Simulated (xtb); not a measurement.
# C3H4OS (SMILES S=C1CCO1): GFN1-xTB

Aim: the electronic atomisation energy of C3H4OS at GFN1-xTB, from 5 runs. 

The calculation is run with xtb 6.7.1.

6 further runs of the same task are left out: 6 set aside as unsound or not needed.

## 1. The system as given

C3H4OS: 9 atoms, total charge 0, spin state singlet. SMILES: `S=C1CCO1`. The coordinates come from a GFN2-xTB relaxation.

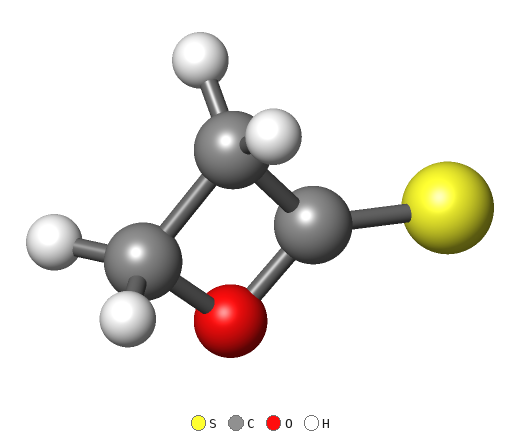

Viewed from a chosen angle; sulfur yellow, carbon grey, oxygen red, hydrogen white.

## 2. Energy and forces at GFN1-xTB

The input, .CHRG:

```
0
```

The input, .UHF:

```
0
```

The input, coord:

```
$coord angs
    -0.4246700     0.9273400    -2.5069000  S
    -0.3348200     0.3838200    -1.0000000  C
     0.7644700    -0.0467300    -0.0643400  C
    -0.4063500    -0.2809200     0.8988500  C
    -1.3290300     0.1589400    -0.1125300  O
     1.3116700    -0.9321000    -0.3797000  H
     1.4654100     0.7374300     0.2108900  H
    -0.5992800    -1.3164200     1.1806300  H
    -0.4473900     0.3686500     1.7730900  H
$end
```

Command:

```sh
$ xtb coord --json --grad --gfn 1 -P 1 | tee out.txt
```

Log:

```text
* xtb version 6.7.1
[...]
          :  # basis functions                  34          :
[...]
          :  # electrons                        28          :
[...]
          :  Hamiltonian                  GFN1-xTB          :
[...]
          :  net charge                          0          :
          :  unpaired electrons                  0          :
[...]
   *** convergence criteria satisfied after 10 iterations ***
[...]
         ::                     SUMMARY                     ::
         :::::::::::::::::::::::::::::::::::::::::::::::::::::
         :: total energy             -16.840880937627 Eh    ::
         :: gradient norm              0.019135209475 Eh/a0 ::
         :: HOMO-LUMO gap              2.833961892463 eV    ::
         ::.................................................::
         :: SCC energy               -16.982876102381 Eh    ::
         :: -> electrostatic           0.043847599230 Eh    ::
         :: repulsion energy           0.144897054644 Eh    ::
         :: dispersion energy         -0.002901889890 Eh    ::
         :: halogen bond corr.         0.000000000000 Eh    ::
         :: add. restraining           0.000000000000 Eh    ::
         :: total charge              -0.000000000000 e     ::
         :::::::::::::::::::::::::::::::::::::::::::::::::::::
[...]
        14        2.0000           -0.3889202             -10.5831 (HOMO)
        15                         -0.2847740              -7.7491 (LUMO)
[...]
          | TOTAL ENERGY              -16.840880937627 Eh   |
          | GRADIENT NORM               0.019135209475 Eh/α |
          | HOMO-LUMO GAP               2.833961892463 eV   |
           -------------------------------------------------
[...]
```

Standard error:

```text
normal termination of xtb
```

Run time: 0.082 s. Hardware: 1 thread of AMD EPYC, shared host.

## 3. The C atom: the energy at GFN1-xTB

The input, start.xyz:

```xyz
1

C      0.000000     0.000000     0.000000
```

Command:

```sh
$ xtb start.xyz --sp --uhf 2 --gfn 1 > run.log
```

Log:

```text
* xtb version 6.7.1
[...]
          :  # basis functions                   4          :
[...]
          :  # electrons                         4          :
[...]
          :  Hamiltonian                  GFN1-xTB          :
[...]
          :  net charge                          0          :
          :  unpaired electrons                  2          :
[...]
   *** convergence criteria satisfied after 3 iterations ***
[...]
         ::                     SUMMARY                     ::
         :::::::::::::::::::::::::::::::::::::::::::::::::::::
         :: total energy              -1.739321808014 Eh    ::
         :: gradient norm              0.000000000000 Eh/a0 ::
         :: HOMO-LUMO gap              0.000000000000 eV    ::
         ::.................................................::
         :: SCC energy                -1.739321808014 Eh    ::
         :: -> electrostatic           0.000000000000 Eh    ::
         :: repulsion energy           0.000000000000 Eh    ::
         :: dispersion energy          0.000000000000 Eh    ::
         :: halogen bond corr.         0.000000000000 Eh    ::
         :: add. restraining           0.000000000000 Eh    ::
         :: total charge               0.000000000000 e     ::
         :::::::::::::::::::::::::::::::::::::::::::::::::::::
[...]
         3        0.6667           -0.3694331             -10.0528 (HOMO)
         4        0.6667           -0.3694331             -10.0528 (LUMO)
[...]
          | TOTAL ENERGY               -1.739321808014 Eh   |
          | GRADIENT NORM               0.000000000000 Eh/α |
          | HOMO-LUMO GAP               0.000000000000 eV   |
           -------------------------------------------------
[...]
```

Standard error:

```text
normal termination of xtb
```

It took 0.076 s on 1 thread of AMD EPYC, shared host.

## 4. The H atom: the energy at GFN1-xTB

.CHRG is that of step 2.

The input, .UHF:

```
1
```

The input, input.xyz:

```xyz
1
start
H      0.00000     0.00000     0.00000
```

Command:

```sh
$ xtb input.xyz --gfn 1 | tee run.log
```

Log:

```text
* xtb version 6.7.1
[...]
          :  # basis functions                   2          :
[...]
          :  # electrons                         1          :
[...]
          :  Hamiltonian                  GFN1-xTB          :
[...]
          :  net charge                          0          :
          :  unpaired electrons                  1          :
[...]
   *** convergence criteria satisfied after 3 iterations ***
[...]
         ::                     SUMMARY                     ::
         :::::::::::::::::::::::::::::::::::::::::::::::::::::
         :: total energy              -0.401429474462 Eh    ::
         :: gradient norm              0.000000000000 Eh/a0 ::
         :: HOMO-LUMO gap              8.751550000000 eV    ::
         ::.................................................::
         :: SCC energy                -0.401429474462 Eh    ::
         :: -> electrostatic           0.000000000000 Eh    ::
         :: repulsion energy           0.000000000000 Eh    ::
         :: dispersion energy          0.000000000000 Eh    ::
         :: halogen bond corr.         0.000000000000 Eh    ::
         :: add. restraining           0.000000000000 Eh    ::
         :: total charge               0.000000000000 e     ::
         :::::::::::::::::::::::::::::::::::::::::::::::::::::
[...]
         1        1.0000           -0.4014295             -10.9235 (HOMO)
         2                         -0.0798159              -2.1719 (LUMO)
[...]
          | TOTAL ENERGY               -0.401429474462 Eh   |
          | GRADIENT NORM               0.000000000000 Eh/α |
          | HOMO-LUMO GAP               8.751550000000 eV   |
           -------------------------------------------------
[...]
```

Standard error:

```text
normal termination of xtb
```

Wall time 0.068 s (1 thread of AMD EPYC, shared host).

## 5. The O atom: the energy at GFN1-xTB

The input, coord:

```
$coord angs
     0.0000000     0.0000000     0.0000000  O
$end
```

Run the same way, it converges to -4.35084 Eh (log not shown).

## 6. The S atom: the energy at GFN1-xTB

The input, input.inp:

```
$chrg 0
$spin 2
$end
```

The input, struc.tmol:

```
$coord
      0.000000000000      0.000000000000      0.000000000000  s
$end
```

Run the same way, it converges to -3.53411 Eh (log not shown).

## 7. What came out

At GFN1-xTB:

```
                           quantity         value
             molecule: total energy  -16.84088 Eh
            molecule: dipole moment        4.12 D
              molecule: HOMO energy     -10.58 eV
              molecule: LUMO energy      -7.75 eV
            molecule: HOMO–LUMO gap       2.83 eV
        molecule: dispersion energy  -7.62 kJ/mol
 molecule: largest force on an atom    0.772 eV/Å
               C atom: total energy   -1.73932 Eh
              C atom: dipole moment        0.00 D
C atom: HOMO energy (partly filled)     -10.05 eV
                C atom: LUMO energy     -10.05 eV
               H atom: total energy   -0.40143 Eh
              H atom: dipole moment        0.00 D
H atom: HOMO energy (partly filled)     -10.92 eV
               O atom: total energy   -4.35084 Eh
              O atom: dipole moment        0.00 D
O atom: HOMO energy (partly filled)     -17.89 eV
               S atom: total energy   -3.53411 Eh
              S atom: dipole moment        0.00 D
S atom: HOMO energy (partly filled)     -12.12 eV
                S atom: LUMO energy      -1.71 eV
      electronic atomisation energy     58.022 eV
```

**Reading.** The method runs without spin polarisation, so open shells lack the exchange term that lowers high spin: such energies come out too high. The largest force (molecule) is 0.77 eV/Å: the shape isn't a stationary point for this species at this level. Taking the molecule apart into free atoms costs 58.02 eV (1338 kcal/mol), before zero-point energy and without spin-orbit coupling. Tight-binding and semi-empirical models aren't fitted to free atoms, so this value can be far from the true one. Mulliken charges (molecule) run from -0.40 on O5 to +0.34 on C2.
